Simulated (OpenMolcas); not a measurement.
AlH3O: excited-state calculation (part 2 of 2)

Continued. System: AlH3O (AlH2(OH)), SMILES [H][Al]([H])[OH]. Method: CASPT2/ANO-RCC-VDZP, DKH2 (OpenMolcas 26.06). Some settings of this run were made unusual or wrong on purpose. The geometry comes from this level: GFN2-xTB.

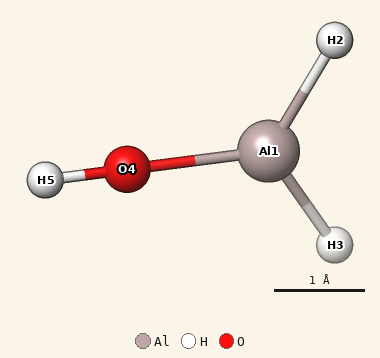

Fig. 1: The structure as given in the input (ball-and-stick view, seen at a tilt; atoms are numbered from 1 in the order of the input). Sticks mark near contacts.

**The program's output, continued**
```
      Expectation values of various properties for root number:  2
      -----------------------------------------------------------

++    Molecular properties:
      ---------------------

      Charge (e):
                      =   -0.0000
      Dipole Moment (debye):
      Origin of the operator (angstrom)=   -0.5125   -0.0002   -0.2963
                   X= -4.5537E-01               Y= -1.0681E-02               Z= -2.5819E-01           Total=  5.2358E-01
      Quadrupole Moment (debye*angstrom):
      Origin of the operator (angstrom)=   -0.5125   -0.0002   -0.2963
                  XX= -1.7198E+01              XY=  2.6347E-02              XZ=  1.2639E+00              YY= -2.4796E+01
                  YZ=  1.5199E-02              ZZ= -1.8665E+01
      In traceless form (debye*angstrom)
                  XX=  4.5321E+00              XY=  3.9521E-02              XZ=  1.8958E+00              YY= -6.8637E+00
                  YZ=  2.2798E-02              ZZ=  2.3316E+00
--

      LoProp population analysis for root number:  2
      -----------------------------------------------

++    LoProp analysis:
      ----------------

++    Static properties:
      ------------------

      LoProp Charges per center

                   AL1      H2       H3       O4       H5
      Nuclear     13.0000   1.0000   1.0000   8.0000   1.0000
      Electronic -12.7632  -0.9281  -0.9283  -8.7573  -0.6231

      Total        0.2368   0.0719   0.0717  -0.7573   0.3769
--

      Natural Bond Order analysis for root number:  2

++    Natural Bond Order analysis
      ---------------------------
      Based on LoProp computed density
      -------------------------------------------------------------------------------------
      Atom A       Atom B       Bond Order
      -------------------------------------------------------------------------------------
      NBO located      1.007 non-bonded electrons on atom AL1
      NBO located      0.996 non-bonded electrons on atom AL1
      NBO located      0.998 non-bonded electrons on atom AL1
      NBO located      1.000 non-bonded electrons on atom AL1
      NBO located      0.999 non-bonded electrons on atom AL1
      NBO located      0.999 non-bonded electrons on atom O4
      NBO located      0.971 non-bonded electrons on atom O4
      The remaining    6.237 electrons are to be considered as diffuse
--

--

      Von Neumann Entropy (Root   3) =  0.00416

      Mulliken population analysis for root number:  3
      -----------------------------------------------

++    Molecular charges:
      ------------------

      Mulliken charges per centre
      ---------------------------

                AL1     H2      H3      O4      H5
      Total   13.3457  0.6276  0.6279  8.3925  1.0062

      N-E     -0.3457  0.3724  0.3721 -0.3925 -0.0062

      Total electronic charge=   24.000000

      Total            charge=   -0.000000
--

      Expectation values of various properties for root number:  3
      -----------------------------------------------------------

++    Molecular properties:
      ---------------------

      Charge (e):
                      =   -0.0000
      Dipole Moment (debye):
      Origin of the operator (angstrom)=   -0.5125   -0.0002   -0.2963
                   X= -9.0893E-03               Y= -1.1192E-02               Z=  1.2164E-03           Total=  1.4469E-02
      Quadrupole Moment (debye*angstrom):
      Origin of the operator (angstrom)=   -0.5125   -0.0002   -0.2963
                  XX= -1.4513E+01              XY=  2.8728E-02              XZ=  1.9541E-01              YY= -3.2642E+01
                  YZ=  1.6580E-02              ZZ= -1.4738E+01
      In traceless form (debye*angstrom)
                  XX=  9.1769E+00              XY=  4.3092E-02              XZ=  2.9311E-01              YY= -1.8016E+01
                  YZ=  2.4869E-02              ZZ=  8.8390E+00
--

      LoProp population analysis for root number:  3
      -----------------------------------------------

++    LoProp analysis:
      ----------------

++    Static properties:
      ------------------

      LoProp Charges per center

                   AL1      H2       H3       O4       H5
      Nuclear     13.0000   1.0000   1.0000   8.0000   1.0000
      Electronic -13.4793  -0.6225  -0.6230  -8.6520  -0.6232

      Total       -0.4793   0.3775   0.3770  -0.6520   0.3768
--

      Natural Bond Order analysis for root number:  3

++    Natural Bond Order analysis
      ---------------------------
      Based on LoProp computed density
      -------------------------------------------------------------------------------------
      Atom A       Atom B       Bond Order
      -------------------------------------------------------------------------------------
      NBO located      1.007 non-bonded electrons on atom AL1
      NBO located      0.996 non-bonded electrons on atom AL1
      NBO located      1.000 non-bonded electrons on atom AL1
      NBO located      0.998 non-bonded electrons on atom AL1
      NBO located      0.999 non-bonded electrons on atom AL1
      NBO located      0.999 non-bonded electrons on atom O4
      NBO located      0.988 non-bonded electrons on atom O4
      NBO located      0.947 non-bonded electrons on atom O4
      The remaining    5.065 electrons are to be considered as diffuse
--

--

      Average orbitals are written to the RASORB file
      Natural orbitals for root   1 are written to the RASORB.1 file
      Natural orbitals for root   2 are written to the RASORB.2 file
      Natural orbitals for root   3 are written to the RASORB.3 file
      Spin density orbitals for root   1 are written to the SPDORB.1 file
      Spin density orbitals for root   2 are written to the SPDORB.2 file
      Spin density orbitals for root   3 are written to the SPDORB.3 file

--- Stop Module: rasscf /rc=_RC_ALL_IS_WELL_ ---
           step16.RasOrb.2 step16.RasOrb.3 step16.rasscf.h5 step16.SpdOrb.1 step16.SpdOrb.2 step16.SpdOrb.3 xmldump
--- Module rasscf spent 1 second ---

--- Start Module: caspt2 ---

                                              &CASPT2

                       available to each process: 1.9 GB of memory, 1 thread

++    Wave function specifications:
      -----------------------------

      Number of closed shell electrons          16
      Number of electrons in active shells       2
      Max number of holes in RAS1 space          0
      Max number of electrons in RAS3 space      0
      Number of inactive orbitals                8
      Number of active orbitals                  2
      Number of secondary orbitals              34
      Spin quantum number                      0.0
      State symmetry                             1
      Number of CSFs                             3
      Number of CASSCF root(s) available         3
      CASPT2 state passed to geometry opt.       3
      A file JOBMIX will be created
      This is a MULTI-STATE CASSCF reference
      Number of CI roots used                    3
      These are:                                 1   2   3
      Off-diagonal elements of Heff are computed
--

++    Orbital specifications:
      -----------------------

      Symmetry species                           1
                                                 a
      Frozen orbitals                            3
      Inactive orbitals                          8
      Active orbitals                            2
      Secondary orbitals                        34
      Deleted orbitals                           0
      Number of basis functions                 47
--

++    CASPT2 specifications:
      ----------------------

      Type of calculation                        MS-CASPT2
      Fock operator                              state-specific
      IPEA shift                                 0.25
      Real shift                                 5.00
      Imaginary shift                            0.00
      The input orbitals will be transformed to quasi-canonical
--

--------------------------------------------------------------------------------
 Estimated memory requirements:
  POLY3 :                   250070
  RHS:                      275292
  SIGMA :                   292840
  PRPCTL:                        0
 Available workspace:    232489619

++ CASPT2 computation for group   1

********************************************************************************
 Multi-State initialization phase begins for group   1
--------------------------------------------------------------------------------
********************************************************************************
 Compute H0 matrices for state    1
--------------------------------------------------------------------------------
--------------------------------------------------------------------------------
 H0 matrices have been computed.

********************************************************************************
  CASPT2 EQUATION SOLUTION
--------------------------------------------------------------------------------

  Total nr of CASPT2 parameters:
   Before reduction:       64970
   After  reduction:       61779

 Variance of |WF0>:       1.4154456486

 The contributions to the second order correlation energy in atomic units.
-----------------------------------------------------------------------------------------------------------------------------
  IT.      VJTU        VJTI        ATVX        AIVX        VJAI        BVAT        BJAT        BJAI        TOTAL       RNORM
-----------------------------------------------------------------------------------------------------------------------------
   1    -0.000010   -0.000267   -0.000284   -0.001232   -0.004681   -0.003779   -0.015303   -0.111526   -0.137083    0.000048
-----------------------------------------------------------------------------------------------------------------------------

  FINAL CASPT2 RESULT:

      Reference energy:        -319.0747027317
      E2 (Non-variational):      -0.1370849448
      Shift correction:          -0.0712372913
      E2 (Variational):          -0.2083222361
      Total energy:            -319.2830249678
      Residual norm:              0.0000003485
      Reference weight:           0.98595

      Contributions to the CASPT2 correlation energy
      Active & Virtual Only:         -0.0040634257
      One Inactive Excited:          -0.0165452879
      Two Inactive Excited:          -0.1164762312

++ Denominators, etc.
--------------------------------------------------------------------------------------------------------------
 Report on small energy denominators, large coefficients, and large energy contributions.
CASE  SYMM ACTIVE-MIX  NON-ACTIVE INDICES          DENOMINATOR     RHS VALUE       COEFFICIENT     CONTRIBUTION
--

   (Skipping property calculation,
    use PROP keyword to activate)
--

++ CASPT2 computation for group   2

********************************************************************************
 Multi-State initialization phase begins for group   2
--------------------------------------------------------------------------------
********************************************************************************
 Compute H0 matrices for state    2
--------------------------------------------------------------------------------
--------------------------------------------------------------------------------
 H0 matrices have been computed.

********************************************************************************
  CASPT2 EQUATION SOLUTION
--------------------------------------------------------------------------------

  Total nr of CASPT2 parameters:
   Before reduction:       64970
   After  reduction:       61779

 Variance of |WF0>:       1.4035434048

 The contributions to the second order correlation energy in atomic units.
-----------------------------------------------------------------------------------------------------------------------------
  IT.      VJTU        VJTI        ATVX        AIVX        VJAI        BVAT        BJAT        BJAI        TOTAL       RNORM
-----------------------------------------------------------------------------------------------------------------------------
   1    -0.000028   -0.000184   -0.000643   -0.005366   -0.008297   -0.000525   -0.011486   -0.111673   -0.138202    0.000005
-----------------------------------------------------------------------------------------------------------------------------

  FINAL CASPT2 RESULT:

      Reference energy:        -318.8226889730
      E2 (Non-variational):      -0.1382023791
      Shift correction:          -0.0736766451
      E2 (Variational):          -0.2118790241
      Total energy:            -319.0345679971
      Residual norm:              0.0000000173
      Reference weight:           0.98548

      Contributions to the CASPT2 correlation energy
      Active & Virtual Only:         -0.0011678238
      One Inactive Excited:          -0.0168799792
      Two Inactive Excited:          -0.1201545760

++ Denominators, etc.
--------------------------------------------------------------------------------------------------------------
 Report on small energy denominators, large coefficients, and large energy contributions.
CASE  SYMM ACTIVE-MIX  NON-ACTIVE INDICES          DENOMINATOR     RHS VALUE       COEFFICIENT     CONTRIBUTION
ATVX     1  Mu1.0001  Se1.014                       0.23916896     -0.00000333      0.00000063     -0.00000000
ATVX     1  Mu1.0001  Se1.015                       0.29271150      0.00000098     -0.00000016     -0.00000000
--

   (Skipping property calculation,
    use PROP keyword to activate)
--

++ CASPT2 computation for group   3

********************************************************************************
 Multi-State initialization phase begins for group   3
--------------------------------------------------------------------------------
********************************************************************************
 Compute H0 matrices for state    3
--------------------------------------------------------------------------------
--------------------------------------------------------------------------------
 H0 matrices have been computed.

********************************************************************************
  CASPT2 EQUATION SOLUTION
--------------------------------------------------------------------------------

  Total nr of CASPT2 parameters:
   Before reduction:       64970
   After  reduction:       61779

 Variance of |WF0>:       1.4187415615

 The contributions to the second order correlation energy in atomic units.
-----------------------------------------------------------------------------------------------------------------------------
  IT.      VJTU        VJTI        ATVX        AIVX        VJAI        BVAT        BJAT        BJAI        TOTAL       RNORM
-----------------------------------------------------------------------------------------------------------------------------
   1    -0.000011   -0.005013   -0.000146   -0.003456   -0.011979   -0.002751   -0.007619   -0.111756   -0.142732    0.000067
-----------------------------------------------------------------------------------------------------------------------------

  FINAL CASPT2 RESULT:

      Reference energy:        -318.4627457862
      E2 (Non-variational):      -0.1427361499
      Shift correction:          -0.0784235755
      E2 (Variational):          -0.2211597254
      Total energy:            -318.6839055116
      Residual norm:              0.0000006013
      Reference weight:           0.98456

      Contributions to the CASPT2 correlation energy
      Active & Virtual Only:         -0.0028976679
      One Inactive Excited:          -0.0110864559
      Two Inactive Excited:          -0.1287520260

++ Denominators, etc.
--------------------------------------------------------------------------------------------------------------
 Report on small energy denominators, large coefficients, and large energy contributions.
CASE  SYMM ACTIVE-MIX  NON-ACTIVE INDICES          DENOMINATOR     RHS VALUE       COEFFICIENT     CONTRIBUTION
VJTU     1  Mu1.0001  In1.011                       0.26982147     -0.00000012      0.00000002     -0.00000000
ATVX     1  Mu1.0001  Se1.014                       0.22849030     -0.00000211      0.00000039     -0.00000000
ATVX     1  Mu1.0001  Se1.015                       0.26949526      0.00000432     -0.00000080     -0.00000000
--

   (Skipping property calculation,
    use PROP keyword to activate)
--

  Total CASPT2 energies:
::    CASPT2 Root  1     Total energy:   -319.28302497
::    CASPT2 Root  2     Total energy:   -319.03456800
::    CASPT2 Root  3     Total energy:   -318.68390551

++ Multi-State CASPT2 section:
********************************************************************************
  MULTI-STATE CASPT2 SECTION
--------------------------------------------------------------------------------

  Output diagonal energies have been shifted. Add    319.00000000000000

  Effective Hamiltonian matrix (Symmetric):

                1               2               3
   1      -638.28302497
   2         0.00000001   -638.03456800
   3        -0.00072769      0.00000001   -637.68390551

       Total MS-CASPT2 energies:
::    MS-CASPT2 Root  1     Total energy:   -319.28302585
::    MS-CASPT2 Root  2     Total energy:   -319.03456800
::    MS-CASPT2 Root  3     Total energy:   -318.68390463

       Eigenvectors:
            0.99999926      0.00000002     -0.00121460
           -0.00000002      1.00000000      0.00000004
            0.00121460     -0.00000004      0.99999926

--

  THE ORIGINAL CI ARRAYS ARE NOW MIXED AS LINEAR
  COMBINATIONS, GIVEN BY THE EIGENVECTORS.
  A NEW JOBIPH FILE NAMED 'JOBMIX' IS PREPARED.
********************************************************************************

++ Mixed CI coefficients:
  The CI coefficients for the MIXED state nr.   1
--------------------------------------------------------------------------------
 CI COEFFICIENTS LARGER THAN  5.00E-02
  Occupation of active orbitals, and spin coupling
  of open shells. (u,d: Spin up or down).
  SGUGA info is (Midvert:IsyUp:UpperWalk/LowerWalk)
        Conf  SGUGA info        Occupation    Coefficient         Weight
           1  ( 1:1:   1/   1)   20              0.375176       0.140757
           2  ( 2:1:   1/   1)   ud             -0.699650       0.489510
           3  ( 3:1:   1/   1)   02              0.608056       0.369733

  The CI coefficients for the MIXED state nr.   2
--------------------------------------------------------------------------------
 CI COEFFICIENTS LARGER THAN  5.00E-02
  Occupation of active orbitals, and spin coupling
  of open shells. (u,d: Spin up or down).
  SGUGA info is (Midvert:IsyUp:UpperWalk/LowerWalk)
        Conf  SGUGA info        Occupation    Coefficient         Weight
           1  ( 1:1:   1/   1)   20              0.688300       0.473756
           2  ( 2:1:   1/   1)   ud             -0.229102       0.052488
           3  ( 3:1:   1/   1)   02             -0.688299       0.473756

  The CI coefficients for the MIXED state nr.   3
--------------------------------------------------------------------------------
 CI COEFFICIENTS LARGER THAN  5.00E-02
  Occupation of active orbitals, and spin coupling
  of open shells. (u,d: Spin up or down).
  SGUGA info is (Midvert:IsyUp:UpperWalk/LowerWalk)
        Conf  SGUGA info        Occupation    Coefficient         Weight
           1  ( 1:1:   1/   1)   20              0.620875       0.385486
           2  ( 2:1:   1/   1)   ud              0.676759       0.458002
           3  ( 3:1:   1/   1)   02              0.395615       0.156511

--

--- Stop Module: caspt2 /rc=_RC_ALL_IS_WELL_ ---

.##################.
.# Happy landing! #.
.##################.

    Timing: Wall=3.14 User=2.39 System=0.72
```

This output came from the following input.

**Input**
```
* AlH3O CASPT2
&GATEWAY
XBAS
Al.ANO-RCC-VDZP
H.ANO-RCC-VDZP
O.ANO-RCC-VDZP
End of Basis
ZMAT
Al1
H2 1 1.531694
H3 1 1.531192 2 119.97083
O4 1 1.636213 3 119.99109 2 -179.99625
H5 4 0.949073 3 151.19093 1 -179.26139
End of ZMAT
&SEWARD
Relativistic
R02E00
&RASSCF
FileOrb
$CurrDir/step2.RasOrb
Spin
1
Nactel
2 0 0
Inactive
11
Ras2
2
CIRoot
3 3 1
OrbListing
Nothing
&CASPT2
Multistate
all
Shift
5
```

Run as:
```bash
export MOLCAS_MEM=1860
pymolcas step16.input > step16.log
```

**Outcome**

- outcome: converged
- total energy: −319.283026 hartree
- CASSCF energy: −319.074703 hartree
- basis functions: 47
- hardware: 1 thread of Intel Xeon (Granite Rapids), 192 GiB of memory available, shared host
- wall time: 3.6 s
- peak memory: 0.38 GiB

**Diagnosis**

Some settings of this run were drawn to be unusual or wrong (shift set to 5.0 (from default)). It converged; results that depend on the unusual settings are not reference values.
